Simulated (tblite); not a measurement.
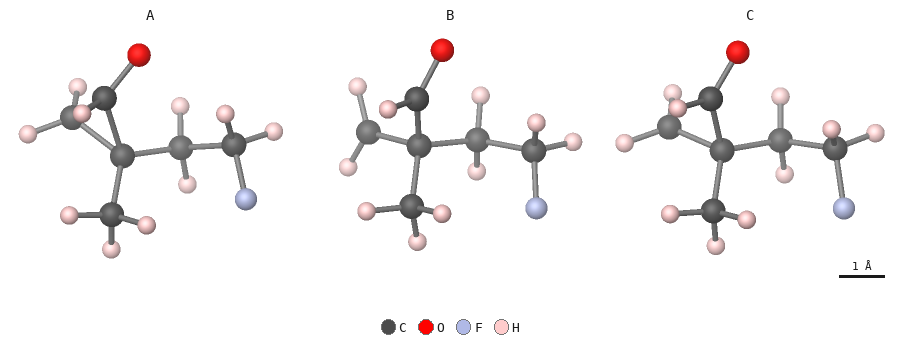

3 geometries from one relaxation of C₆H₁₀FO (multiplicity 2), in shuffled order. The picture is a ball-and-stick view, seen at a tilt.

The calculation used GFN2-xTB geometry optimisation, gas phase (tblite). 

Question: Order the frames from highest to lowest energy.

Answer: B, C, A. They are steps 0, 25, 127, at +20.5 kcal/mol, +11.0 kcal/mol relative to the last. After 127 geometry steps the energy has fallen by 20.5 kcal/mol. The atom that moves furthest after the best rigid fit is an H atom (1.43 Å). By element the largest moves are H 1.43 Å, C 0.52 Å, F 0.38 Å, O 0.26 Å. Near-neighbour distances that change, for instance: C–C 2.417 → 1.554 Å, C–C 1.527 → 1.663 Å, C–C 1.545 → 1.507 Å, C–C 1.498 → 1.467 Å. Bond angles that change, for instance: C–C–C 106.1° → 59.1°, C–C–C 108.4° → 119.2°, C–C–C 110.7° → 120.2°. Cost: 0.67 s on 1 thread of Arm Neoverse V2, with other jobs on the host.
